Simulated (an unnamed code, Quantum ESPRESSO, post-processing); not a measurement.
# Gate doping of 1T-SrClBr, 1 layer, part 4 of 7

How rigid are the bands of 1T-SrClBr, 1 layer under field-effect doping?

Quantum ESPRESSO 7.5; plane-wave DFT, LDA, GBRV ultrasoft pseudopotentials; geometry by the unnamed code with PAW datasets.

So far. Step 3 (Ground state: neutral sheet, no gate): The run needed 16 iterations to bring the estimated error under 1e-07 Ry. Step 6 (Bands along a path: neutral sheet, no gate): Along this path the valence top lies between K and Γ and the conduction bottom at Γ.

## (7) SCF with pw.x: charge 0.0296 e against a gate

gate = .true. adds a charged plate at zgate that balances tot_charge; a barrier (block_1 to block_2, block_height) keeps the electrons off it, and dipfield leaves the far side free of field. Negative tot_charge adds electrons. The total energies that the log prints beside a gate are not used here.

File g1.in:

```
&control
  prefix = 'g1'
  outdir = './out'
  pseudo_dir = './pseudo'
  calculation = 'scf'
  tprnfor = .true.
  tefield = .true.
  dipfield = .true.
  gate = .true.
/
&system
  ibrav = 0
  nat = 3
  ntyp = 3
  ecutwfc = 40
  ecutrho = 200
  occupations = 'smearing'
  smearing = 'fd'
  degauss = 0.004
  edir = 3
  emaxpos = 0.214827
  eopreg = 0.01
  eamp = 0.0
  zgate = 0.226827
  block = .true.
  block_1 = 0.148611
  block_2 = 0.305044
  block_height = 2.0
  tot_charge = 0.0296
  nbnd = 18
/
&electrons
  conv_thr = 1e-07
  mixing_beta = 0.4
  electron_maxstep = 120
  mixing_mode = 'local-TF'
  startingpot = 'file'
/
ATOMIC_SPECIES
  Br  79.9040  br_lda_v1.4.uspp.F.UPF
  Sr  87.6200  sr_lda_v1.uspp.F.UPF
  Cl  35.4500  cl_lda_v1.4.uspp.F.UPF
CELL_PARAMETERS angstrom
  4.51830400455437 -0.00000000000000 0.00000000000000
  -2.25915200227719 3.91296604996505 0.00000000000000
  0.00000000000000 0.00000000000000 25.57012226010000
ATOMIC_POSITIONS crystal
  Br  0.666666666667 0.333333333333 0.442175475011
  Sr  -0.000000000000 -0.000000000000 0.505378900399
  Cl  0.333333333333 0.666666666667 0.558326433491
K_POINTS automatic
  12 12 1 0 0 0
```

Run with:

```console
$ cp -r out/g0.save out/g1.save
$ OMP_NUM_THREADS=1 mpirun -n 4 pw.x -nk 4 -in g1.in > g1.out
```

The log of the run:

```text
[banner, memory and clock lines left out]
Program PWSCF v.7.5 starts
[citation notice left out]

[...]
Message from routine setup:
[...]
bravais-lattice index     =            0
     lattice parameter (alat)  =       8.5384  a.u.
     unit-cell volume          =    3050.7803 (a.u.)^3
     number of atoms/cell      =            3
     number of atomic types    =            3
     number of electrons       =        23.97
     number of Kohn-Sham states=           18
     kinetic-energy cutoff     =      40.0000  Ry
     charge density cutoff     =     200.0000  Ry
     scf convergence threshold =      1.0E-07
     mixing beta               =       0.4000
     number of iterations used =            8  local-TF  mixing
     Exchange-correlation=  SLA  PZ   NOGX NOGC
                           (   1   1   0   0   0   0   0)

[...]
PseudoPot. # 1 for Br read from file:
     ./pseudo/br_lda_v1.4.uspp.F.UPF
     Pseudo is Ultrasoft + core correction, Zval =  7.0
     Generated by new atomic code, or converted to UPF format
     Using radial grid of  879 points,  6 beta functions with:
                l(1) =   0
                l(2) =   0
                l(3) =   1
                l(4) =   1
                l(5) =   2
                l(6) =   2
     Q(r) pseudized with  8 coefficients,  rinner =    1.100   1.100   1.100
                                                       1.100   1.100

     PseudoPot. # 2 for Sr read from file:
     ./pseudo/sr_lda_v1.uspp.F.UPF
     Pseudo is Ultrasoft + core correction, Zval = 10.0
     Generated by new atomic code, or converted to UPF format
     Using radial grid of  883 points,  6 beta functions with:
                l(1) =   0
                l(2) =   0
                l(3) =   1
                l(4) =   1
                l(5) =   2
                l(6) =   2
     Q(r) pseudized with  6 coefficients,  rinner =    1.400   1.400   1.400
                                                       1.400   1.400

     PseudoPot. # 3 for Cl read from file:
     ./pseudo/cl_lda_v1.4.uspp.F.UPF
     Pseudo is Ultrasoft + core correction, Zval =  7.0
     Generated by new atomic code, or converted to UPF format
     Using radial grid of  909 points,  6 beta functions with:
                l(1) =   0
                l(2) =   0
                l(3) =   1
                l(4) =   1
                l(5) =   2
                l(6) =   2
     Q(r) pseudized with  8 coefficients,  rinner =    1.300   1.300   1.300
                                                       1.300   1.300

     atomic species   valence    mass     pseudopotential
     Br                7.00    79.90400     Br( 1.00)
     Sr               10.00    87.62000     Sr( 1.00)
     Cl                7.00    35.45000     Cl( 1.00)

      6 Sym. Ops. (no inversion) found

                                    s                        frac. trans.

      isym =  1     identity

 cryst.   s( 1) = (     1          0          0      )
                  (     0          1          0      )
                  (     0          0          1      )

 cart.    s( 1) = (  1.0000000  0.0000000  0.0000000 )
                  (  0.0000000  1.0000000  0.0000000 )
                  (  0.0000000  0.0000000  1.0000000 )

      isym =  2     120 deg rotation - cryst. axis [0,0,1]

 cryst.   s( 2) = (     0          1          0      )
                  (    -1         -1          0      )
                  (     0          0          1      )

 cart.    s( 2) = ( -0.5000000 -0.8660254  0.0000000 )
                  (  0.8660254 -0.5000000  0.0000000 )
                  (  0.0000000  0.0000000  1.0000000 )

      isym =  3     120 deg rotation - cryst. axis [0,0,-1]

 cryst.   s( 3) = (    -1         -1          0      )
                  (     1          0          0      )
                  (     0          0          1      )

 cart.    s( 3) = ( -0.5000000  0.8660254  0.0000000 )
                  ( -0.8660254 -0.5000000  0.0000000 )
                  (  0.0000000  0.0000000  1.0000000 )

      isym =  4     inv. 180 deg rotation - cart. axis [1,0,0]

 cryst.   s( 4) = (    -1          0          0      )
                  (     1          1          0      )
                  (     0          0          1      )

 cart.    s( 4) = ( -1.0000000 -0.0000000  0.0000000 )
                  (  0.0000000  1.0000000  0.0000000 )
                  (  0.0000000  0.0000000  1.0000000 )

      isym =  5     inv. 180 deg rotation - cryst. axis [0,1,0]

 cryst.   s( 5) = (     1          1          0      )
                  (     0         -1          0      )
                  (     0          0          1      )

 cart.    s( 5) = (  0.5000000  0.8660254  0.0000000 )
                  (  0.8660254 -0.5000000  0.0000000 )
                  (  0.0000000  0.0000000  1.0000000 )

      isym =  6     inv. 180 deg rotation - cryst. axis [1,1,0]

 cryst.   s( 6) = (     0         -1          0      )
                  (    -1          0          0      )
                  (     0          0          1      )

 cart.    s( 6) = (  0.5000000 -0.8660254  0.0000000 )
                  ( -0.8660254 -0.5000000  0.0000000 )
                  (  0.0000000  0.0000000  1.0000000 )

[...]
number of k points=    19  Fermi-Dirac smearing, width (Ry)=  0.0040
[...]
Dense  grid:   145591 G-vectors     FFT dimensions: (  40,  40, 225)

     Smooth grid:   104331 G-vectors     FFT dimensions: (  36,  36, 200)

[...]
negative rho (up, down):  8.043E-02 0.000E+00

[...]
Dipole                0.3140 Ry au,          0.7980 Debye
[...]
total energy              =    -149.38450427 Ry
     estimated scf accuracy    <       0.00007795 Ry

     iteration #  6     ecut=    40.00 Ry     beta= 0.40
[...]
[...]
------------------
[...]
negative rho (up, down):  8.032E-02 0.000E+00

[...]
Dipole                0.3138 Ry au,          0.7975 Debye
[...]
total energy              =    -149.38452291 Ry
     estimated scf accuracy    <       0.00003011 Ry

[...]
iteration # 10     ecut=    40.00 Ry     beta= 0.40
[...]
[...]
------------------
[...]
negative rho (up, down):  8.016E-02 0.000E+00

[...]
Dipole                0.3389 Ry au,          0.8614 Debye
[...]
total energy              =    -149.38453781 Ry
     estimated scf accuracy    <       0.00000363 Ry

     iteration # 11     ecut=    40.00 Ry     beta= 0.40
[...]
[...]
------------------
[...]
negative rho (up, down):  8.014E-02 0.000E+00

[...]
Dipole                0.3397 Ry au,          0.8635 Debye
[...]
total energy              =    -149.38453896 Ry
     estimated scf accuracy    <       0.00000141 Ry

     iteration # 12     ecut=    40.00 Ry     beta= 0.40
[...]
[...]
------------------
[...]
negative rho (up, down):  8.010E-02 0.000E+00

[...]
Dipole                0.3406 Ry au,          0.8657 Debye
[...]
total energy              =    -149.38453928 Ry
     estimated scf accuracy    <       0.00000011 Ry

     iteration # 13     ecut=    40.00 Ry     beta= 0.40
[...]
[...]
------------------
[...]
negative rho (up, down):  8.011E-02 0.000E+00

[...]
Dipole                0.3398 Ry au,          0.8638 Debye
[...]
End of self-consistent calculation

          k = 0.0000 0.0000 0.0000 ( 13135 PWs)   bands (ev):

   -38.4000 -20.6315 -20.4072 -20.4072 -18.3898 -17.7847  -7.1887  -6.9550
    -6.9550  -5.8406  -5.7331  -5.7331  -0.6858   0.5018   0.5018   0.8374
     1.3470   1.6846

     occupation numbers
     1.0000   1.0000   1.0000   1.0000   1.0000   1.0000   1.0000   1.0000
     1.0000   0.9957   0.9694   0.9694   0.0000   0.0000   0.0000   0.0000
     0.0000   0.0000

          k = 0.0000 0.0962 0.0000 ( 13063 PWs)   bands (ev):

   -38.3995 -20.6234 -20.4328 -20.4095 -18.3620 -17.7931  -7.1742  -6.9801
    -6.9456  -5.8566  -5.7726  -5.7537  -0.5332   0.3848   0.5814   0.9128
     1.3150   1.7582

     occupation numbers
     1.0000   1.0000   1.0000   1.0000   1.0000   1.0000   1.0000   1.0000
     1.0000   0.9968   0.9850   0.9789   0.0000   0.0000   0.0000   0.0000
     0.0000   0.0000

[...]
the Fermi energy is    -5.5449 ev

!    total energy              =    -149.38453934 Ry
     estimated scf accuracy    <       0.00000006 Ry
     smearing contrib. (-TS)   =      -0.00060831 Ry
     internal energy E=F+TS    =    -149.38393103 Ry

     The total energy is F=E-TS. E is the sum of the following terms:
     one-electron contribution =    -663.65056556 Ry
     hartree contribution      =     332.56749708 Ry
     xc contribution           =     -53.44156637 Ry
     ewald contribution        =     233.78840358 Ry
     electric field correction =       0.00047572 Ry
     gate field correction     =       1.35182453 Ry

     convergence has been achieved in  13 iterations

     negative rho (up, down):  8.011E-02 0.000E+00

     Forces acting on atoms (cartesian axes, Ry/au):

     atom    1 type  1   force =     0.00000000    0.00000000    0.01608317
     atom    2 type  2   force =     0.00000000    0.00000000   -0.00267893
     atom    3 type  3   force =     0.00000000   -0.00000000   -0.01340424
     The non-local contrib.  to forces
     atom    1 type  1   force =     0.00000000   -0.00000000    0.00538143
     atom    2 type  2   force =     0.00000000    0.00000000    0.00479078
     atom    3 type  3   force =     0.00000000    0.00000000   -0.08764712
     The ionic contribution  to forces
     atom    1 type  1   force =    -0.00000000    0.00000000  -16.95333882
     atom    2 type  2   force =    -0.00000000    0.00000000    0.73989584
     atom    3 type  3   force =     0.00000000   -0.00000000   16.21344298
     The local contribution  to forces
     atom    1 type  1   force =    -0.00000000    0.00000000   17.01572741
     atom    2 type  2   force =     0.00000000    0.00000000   -0.69306990
     atom    3 type  3   force =     0.00000000   -0.00000000  -16.10570822
     The core correction contribution to forces
     atom    1 type  1   force =     0.00000000   -0.00000000   -0.00800891
     atom    2 type  2   force =     0.00000000    0.00000000    0.00033392
     atom    3 type  3   force =    -0.00000000    0.00000000    0.00009910
     The Hubbard contrib.    to forces
     atom    1 type  1   force =     0.00000000    0.00000000    0.00000000
     atom    2 type  2   force =     0.00000000    0.00000000    0.00000000
     atom    3 type  3   force =     0.00000000    0.00000000    0.00000000
     The SCF correction term to forces
     atom    1 type  1   force =     0.00000000   -0.00000000   -0.00056176
     atom    2 type  2   force =    -0.00000000   -0.00000000   -0.00049955
     atom    3 type  3   force =    -0.00000000    0.00000000   -0.00005499

     Gate contribution to forces:
     atom    1 type  1   force =     0.00000000    0.00000000   -0.02347815
     atom    2 type  2   force =     0.00000000    0.00000000   -0.02609302
     atom    3 type  3   force =     0.00000000    0.00000000   -0.01389798

     Total force =     0.021107     Total SCF correction =     0.000754

[...]
```

Numbers from this step:

| Item | Value |
| --- | --- |
| Fermi energy | -5.545 eV |

The run needed 13 iterations to bring the estimated error under 1e-07 Ry.

## (8) Valence density

File g1.rho.in:

```
&inputpp
  prefix = 'g1'
  outdir = './out'
  filplot = 'g1.rho.dat'
  plot_num = 0
/
```

Run with:

```console
$ OMP_NUM_THREADS=1 mpirun -n 4 pp.x -in g1.rho.in > g1.rho.out
```

Read from the output:

```
electrons by integration : 23.97 e
```

The density integrates to 23.970 electrons, as the 23.97 of the input ask.

## (9) Electrostatic potential

The potential should show the barrier, the kink at the plate, the step of the dipole correction and a flat far side.

File g1.pot.in:

```
&inputpp
  prefix = 'g1'
  outdir = './out'
  filplot = 'g1.pot.dat'
  plot_num = 11
/
```

Run with:

```console
$ OMP_NUM_THREADS=1 mpirun -n 4 pp.x -in g1.pot.in > g1.pot.out
```

The log of the run:

```text
[banner, memory and clock lines left out]
Program POST-PROC v.7.5 starts
[citation notice left out]

[...]
./out/g1.save/

[...]
negative rho (up, down):  8.011E-02 0.000E+00

     Adding external electric field

     Computed dipole along edir(3) :
        Dipole                0.3398 Ry au,          0.8638 Debye
        Dipole field          0.0014 Ry au,

        Potential amp.       -0.1339 Ry
        Total length         47.8373 bohr

     Calling punch_plot, plot_num =  11

     Adding external electric field

     Computed dipole along edir(3) :
        Dipole                0.3398 Ry au,          0.8638 Debye
        Dipole field          0.0014 Ry au,

        Potential amp.       -0.1339 Ry
        Total length         47.8373 bohr

     Writing data to file  g1.pot.dat
     Message from routine chdens:
     namelist plot not found or invalid, exiting
```

The potential energy, planar mean oscillates, so the rows of the table below give means over windows of 2.5 Å about each position, cut where the curve ends. Its maxima inside the range that stand out by 2 % of the span (Å: eV): 5.8: 36.5, 11.3: 8.47, 13.6: -1.42. Its minima: 10.8: 3.53, 13.0: -9.34, 14.2: -4.83.

Electrostatic potential energy of an electron, with the sawtooth; zero at the Fermi level. Table of potential energy, planar mean by z; means over each step:

```csv
z (Å),"potential energy, planar mean (eV)"
0.0,7.41
2.5,7.41
5.0,33.1
7.5,24.2
10.0,6.95
12.5,-1.93
15.0,2.63
17.5,7.40
20.0,7.41
22.5,7.41
25.0,7.41
```

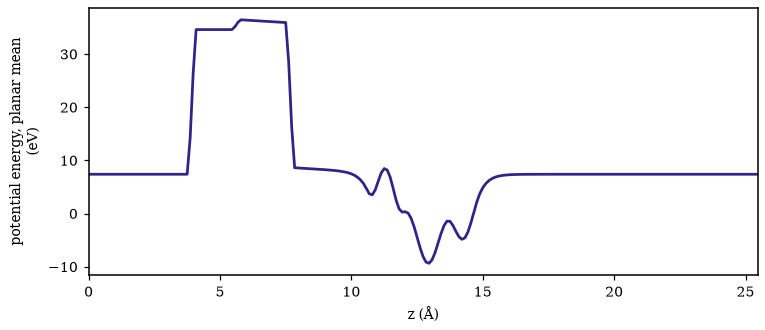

Potential energy, planar mean, plotted against z.

## (10) Induced charge

The planar mean by z:

```
z (Å)  planar mean (e/Å³)
    6             -9.0e-8
    8             -1.9e-5
   10             -7.8e-4
   12             -1.8e-4
   14             -3.7e-5
   16             -4.6e-6
   18              2.1e-8
```

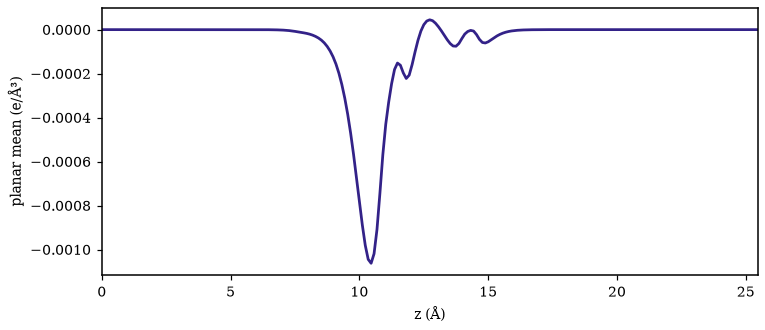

Planar mean against z.

Table of running integral, electrons below z by z:

| z (Å) | running integral, electrons below z (e/Å²) |
| --- | --- |
| 5.0 | -1.8e-9 |
| 7.5 | -3.3e-6 |
| 10.0 | -5.0e-4 |
| 12.5 | -0.00160 |
| 15.0 | -0.00165 |
| 17.5 | -0.00167 |
| 20.0 | -0.00167 |
| 22.5 | -0.00167 |
| 25.0 | -0.00167 |

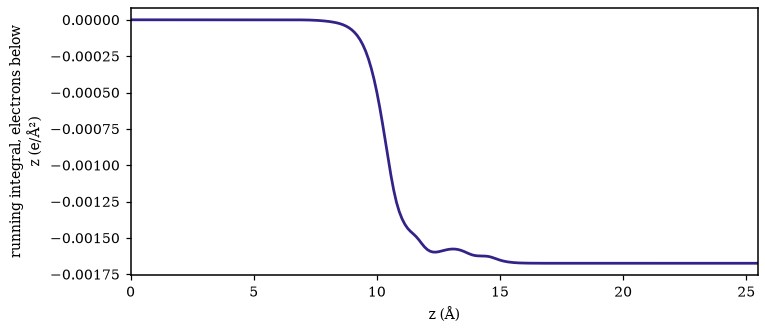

Running integral, electrons below z against z.

## (11) SCF with pw.x: charge 0.0888 e against a gate

g2.in is the input of step 7 with these lines changed:

```diff
@@ -1,3 +1,3 @@
 &control
-  prefix = 'g1'
+  prefix = 'g2'
   outdir = './out'
@@ -28,3 +28,3 @@
   block_height = 2.0
-  tot_charge = 0.0296
+  tot_charge = 0.0888
   nbnd = 18
```

Run with:

```console
$ cp -r out/g1.save out/g2.save
$ OMP_NUM_THREADS=1 mpirun -n 4 pw.x -nk 4 -in g2.in > g2.out
```

The log of the run:

```text
[banner, memory and clock lines left out]
Program PWSCF v.7.5 starts
[...]
Message from routine setup:
[...]
number of electrons       =        23.91
     number of Kohn-Sham states=           18
     kinetic-energy cutoff     =      40.0000  Ry
     charge density cutoff     =     200.0000  Ry
[...]
number of k points=    19  Fermi-Dirac smearing, width (Ry)=  0.0040
[...]
Dense  grid:   145591 G-vectors     FFT dimensions: (  40,  40, 225)
[...]
The initial density is read from file :
[...]
negative rho (up, down):  7.991E-02 0.000E+00
[...]
Starting wfcs are   21 randomized atomic wfcs
[...]
negative rho (up, down):  8.038E-02 0.000E+00
[...]
estimated scf accuracy    <       0.02073611 Ry
[...]
negative rho (up, down):  8.248E-02 0.000E+00
[...]
estimated scf accuracy    <       0.01442978 Ry
[...]
negative rho (up, down):  8.194E-02 0.000E+00
[...]
estimated scf accuracy    <       0.00204582 Ry
[...]
negative rho (up, down):  8.199E-02 0.000E+00
[...]
estimated scf accuracy    <       0.00079788 Ry
[...]
negative rho (up, down):  8.187E-02 0.000E+00
[...]
estimated scf accuracy    <       0.00013786 Ry
[...]
negative rho (up, down):  8.110E-02 0.000E+00
[...]
estimated scf accuracy    <       0.00010664 Ry
[...]
negative rho (up, down):  8.002E-02 0.000E+00
[...]
estimated scf accuracy    <       0.00006459 Ry
[...]
negative rho (up, down):  8.045E-02 0.000E+00
[...]
estimated scf accuracy    <       0.00003339 Ry
[...]
negative rho (up, down):  8.038E-02 0.000E+00
[...]
estimated scf accuracy    <       0.00001426 Ry
[...]
negative rho (up, down):  8.037E-02 0.000E+00
[...]
estimated scf accuracy    <       0.00000431 Ry
[...]
negative rho (up, down):  8.019E-02 0.000E+00
[...]
estimated scf accuracy    <       0.00000164 Ry
[...]
negative rho (up, down):  8.014E-02 0.000E+00
[...]
estimated scf accuracy    <       0.00000059 Ry
[...]
negative rho (up, down):  8.013E-02 0.000E+00
[...]
Total length         47.8373 bohr
[...]
estimated scf accuracy    <       0.00000012 Ry
[...]
negative rho (up, down):  8.011E-02 0.000E+00
[...]
Computed dipole along edir(3) :
[...]
Dipole                0.8797 Ry au,          2.2361 Debye
        Dipole field          0.0036 Ry au,
        Potential amp.       -0.3467 Ry
        Total length         47.8373 bohr
[...]
the Fermi energy is    -5.8255 ev
!    total energy              =    -147.05495249 Ry
     estimated scf accuracy    <          6.9E-09 Ry
     smearing contrib. (-TS)   =      -0.00145454 Ry
     internal energy E=F+TS    =    -147.05349794 Ry
[...]
one-electron contribution =    -662.90389090 Ry
     hartree contribution      =     331.39855234 Ry
     xc contribution           =     -53.40365097 Ry
     ewald contribution        =     233.78840358 Ry
     electric field correction =       0.00318795 Ry
     gate field correction     =       4.06390006 Ry
     convergence has been achieved in  14 iterations
     negative rho (up, down):  8.011E-02 0.000E+00
[...]
Total force =     0.022258     Total SCF correction =     0.000108
[...]
```

Numbers from this step:

```
Fermi energy : -5.825 eV
```

(Part 4 of 7 ends here.)

[Logs are printed without paths, hosts, clocks, repeated set-up lines and the standing remarks that a program may print on its own settings, such as how far it seeks lower states.]

[Hosts, paths, dates, database ids (printed as entryN), source tags and the programs' standing remarks are cut or masked in the printed files.]

[Maps of the electrostatic potential energy from the unnamed code leave out the sawtooth potential of an applied field or a dipole correction, so their vacuum need not be flat; planar profiles and work functions include it.]
